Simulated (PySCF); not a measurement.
**Run report: C3H8Si, geometry relaxation**

- system: C3H8Si
- method: PBE0-D3(BJ)/def2-SVP geometry optimisation, gas phase (PySCF 2.14.0)

It belongs to a series of runs on one base structure; here: constitutional isomer.

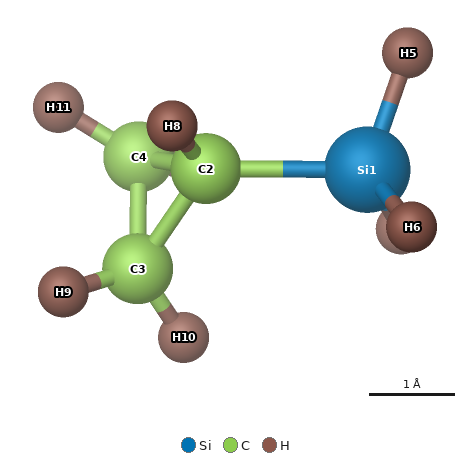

*The structure as given in the input (ball-and-stick view, seen at a tilt; atoms are numbered from 1 in the order of the input).*

Bond lengths as drawn: C–C 1.48 to 1.52 Å, C–H 1.06 to 1.11 Å, C–Si 1.90 Å and H–Si 1.43 to 1.48 Å.

## Input
```
{"job": {"xc": "PBE0", "basis": "def2-SVP", "d3": "d3bj", "grid": 1, "shake": 0.01, "kind": "geom"}, "charge": 0, "multiplicity": 1}
Si     1.679690    -0.156800    -0.326120
C      0.004900    -0.147840     0.574740
C     -1.261820    -0.587010    -0.137430
C     -1.025260     0.855420     0.220190
H      2.541550     0.852560     0.277270
H      2.258280    -1.458780    -0.252190
H      1.439860     0.221960    -1.732710
H      0.072310    -0.400550     1.623320
H     -1.970840    -1.157080     0.442330
H     -1.173670    -0.869240    -1.158870
H     -1.666620     1.265660     1.029930
H     -0.858690     1.553440    -0.569470
```

The first line tells a small driver script what to run in PySCF; the rest is the geometry in Å.

Run on 1 CPU thread, shared host.

Launch command:
```bash
OMP_NUM_THREADS=1 python <driver script> task.json out
```

## What the program printed
```
step   0  E = -408.14426969  max force = 0.032609
step   1  E = -408.14972219  max force = 0.005110
step   2  E = -408.14983708  max force = 0.000981
step   3  E = -408.14984809  max force = 0.000286
optimisation converged
```

## Trajectory as extended XYZ (Å, eV, eV/Å), 4 frames, from step=0 to step=3
```
12
Properties=species:S:1:pos:R:3:forces:R:3 step=0 energy=-11106.17127
Si    1.6797   -0.1568   -0.3261   -1.6768   0.7665   0.3367
C     0.0049   -0.1478    0.5747    0.8199  -0.2639  -0.7305
C    -1.2618   -0.5870   -0.1374    0.7106   0.8031   0.9858
C    -1.0253    0.8554    0.2202   -1.3811  -0.2913   0.9888
H     2.5415    0.8526    0.2773    0.5677   0.4168   0.2880
H     2.2583   -1.4588   -0.2522    0.7025  -1.2348   0.0363
H     1.4399    0.2220   -1.7327   -0.0290   0.0422  -0.4006
H     0.0723   -0.4006    1.6233   -0.0105  -0.1773   0.5425
H    -1.9708   -1.1571    0.4423   -0.4114  -0.2182   0.2221
H    -1.1737   -0.8692   -1.1589    0.0152  -0.3337  -1.1232
H    -1.6666    1.2657    1.0299    0.4287  -0.1534  -0.3505
H    -0.8587    1.5534   -0.5695    0.2642   0.6440  -0.7953
12
Properties=species:S:1:pos:R:3:forces:R:3 step=1 energy=-11106.31964
Si    1.7474   -0.2124   -0.3926    0.0504  -0.1654   0.0845
C     0.1172   -0.2033    0.5228    0.0647  -0.0208   0.1156
C    -1.1598   -0.6441   -0.1509   -0.0032  -0.0934  -0.1460
C    -0.9600    0.7966    0.1789    0.1247   0.1370  -0.2628
H     2.7028    0.7801    0.1950   -0.0240   0.0006  -0.0268
H     2.4034   -1.5672   -0.3346   -0.0883   0.1452  -0.0100
H     1.5041    0.1354   -1.8275   -0.0137   0.0172  -0.0068
H     0.1903   -0.4515    1.5909    0.0044   0.0090  -0.0865
H    -1.8802   -1.2197    0.4395    0.0518   0.0165  -0.0274
H    -1.1046   -0.9462   -1.2066   -0.0561   0.0505   0.1536
H    -1.5248    1.2321    1.0026   -0.1009   0.0157   0.1042
H    -0.7814    1.4994   -0.6475   -0.0098  -0.1122   0.1084
12
Properties=species:S:1:pos:R:3:forces:R:3 step=2 energy=-11106.32277
Si    1.7450   -0.2150   -0.3881    0.0288  -0.0365   0.0092
C     0.1196   -0.2024    0.5265   -0.0069   0.0050   0.0355
C    -1.1544   -0.6437   -0.1531    0.0168  -0.0156  -0.0329
C    -0.9556    0.7980    0.1758   -0.0011   0.0504  -0.0029
H     2.7014    0.7793    0.1912    0.0002   0.0093  -0.0114
H     2.3929   -1.5643   -0.3326   -0.0155   0.0186  -0.0038
H     1.4933    0.1344   -1.8220   -0.0034   0.0094  -0.0019
H     0.1905   -0.4516    1.5921   -0.0059  -0.0048  -0.0062
H    -1.8727   -1.2219    0.4345    0.0000   0.0098   0.0103
H    -1.1016   -0.9424   -1.2052   -0.0157  -0.0016   0.0092
H    -1.5307    1.2325    0.9988   -0.0053  -0.0262  -0.0118
H    -0.7731    1.4964   -0.6479    0.0081  -0.0178   0.0068
12
Properties=species:S:1:pos:R:3:forces:R:3 step=3 energy=-11106.32307
Si    1.7454   -0.2163   -0.3858    0.0011   0.0068  -0.0023
C     0.1199   -0.2018    0.5296   -0.0096   0.0058   0.0147
C    -1.1518   -0.6437   -0.1542    0.0039   0.0037  -0.0019
C    -0.9544    0.7985    0.1748    0.0013   0.0126   0.0052
H     2.7037    0.7795    0.1880    0.0013   0.0035  -0.0040
H     2.3902   -1.5649   -0.3326    0.0020  -0.0102  -0.0001
H     1.4893    0.1348   -1.8189   -0.0008   0.0030   0.0014
H     0.1876   -0.4517    1.5949   -0.0027  -0.0064   0.0040
H    -1.8729   -1.2180    0.4335   -0.0003  -0.0022   0.0060
H    -1.0989   -0.9432   -1.2055   -0.0050  -0.0100  -0.0091
H    -1.5355    1.2306    0.9944    0.0008  -0.0115  -0.0049
H    -0.7682    1.4954   -0.6482    0.0081   0.0048  -0.0091
```

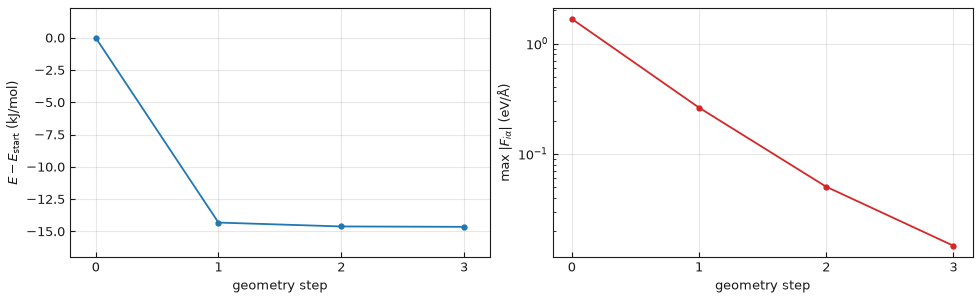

*Progress of the relaxation, step by step (steps are counted from 0).*

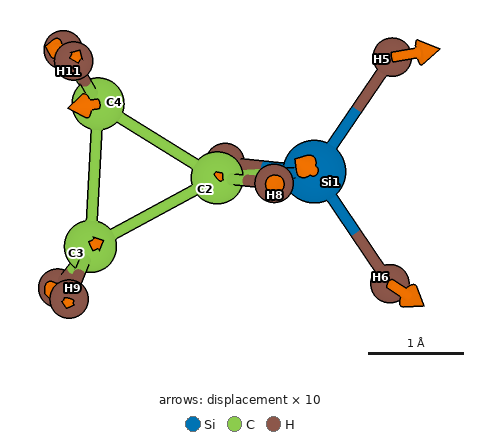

*The starting structure with the displacements as orange arrows, magnified 10 times (ball-and-stick view, seen at a tilt). The two geometries are laid on each other by the best rigid fit.*

The energy falls by 14.6 kJ/mol in 3 geometry steps. The largest force component goes from 1.7 to 0.015 eV/Å. The largest move after the best rigid fit is that of H5, 0.054 Å. By element the largest moves are H 0.054 Å, C 0.038 Å, Si 0.037 Å. Distances before and after: Si1–H6 1.427 → 1.496 Å, Si1–H5 1.458 → 1.496 Å, Si1–C2 1.902 → 1.866 Å, C3–H10 1.063 → 1.094 Å. Among the angles that change: H5–Si1–H6 111.8° → 108.1°, C2–Si1–H5 108.7° → 111.4°, C3–C4–H11 115.9° → 118.5°. (Atoms are counted from 1 in the order of the input.)

## Key numbers

| quantity | value |
| --- | --- |
| outcome | converged |
| total energy | −408.149848 hartree |
| dipole moment | 0.93 D |
| point group | Cs |
| wall time | 15 s |
| peak memory | 0.41 GiB |

Hardware used: one thread of Arm Neoverse V1. The machine was shared with other jobs.
